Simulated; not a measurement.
# In interstitial in InP: how the atoms around it move

An In interstitial in InP, a crystal with space group F4̄3m: charge state +1, in a supercell of 55 atoms whose total spin moment was set to 2 μB. The atoms were relaxed with r²SCAN.

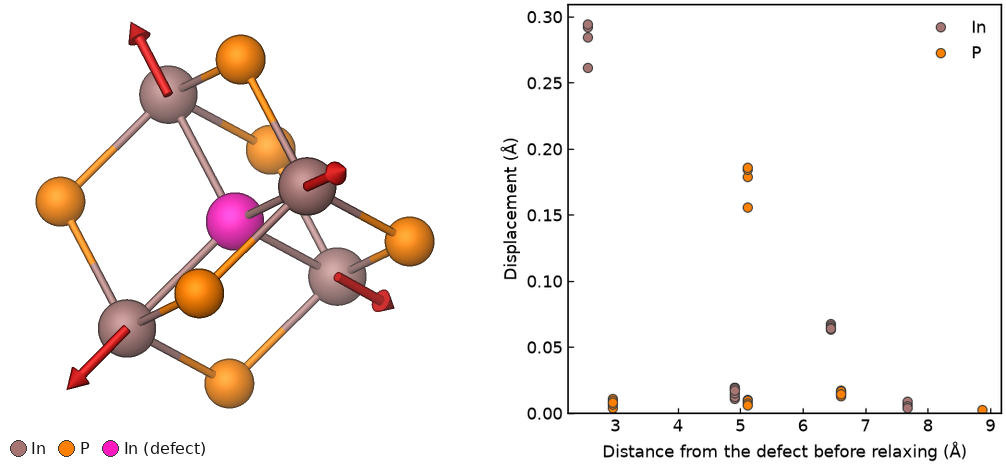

Left: the surroundings of the defect before relaxing, with arrows 5 times as long as the displacements. Right: how far each other atom moves.

The nearest neighbours of the In atom are four In. Their distance from it grows from 2.56 to 2.84 Å on average. Five P from farther out come as near as that, 2.93–2.96 Å away. The largest displacement of another atom is 0.29 Å; beyond 6.3 Å, half the shortest distance between a defect and its periodic image, no atom moves by more than 0.07 Å.

The run (relaxation of atoms, r2SCAN, spin-polarised, In28P27, 55 atoms, charge +1, k-mesh 2×2×2, cutoff 500 eV) took 19 min on 4 threads of Arm Neoverse V2, shared host.
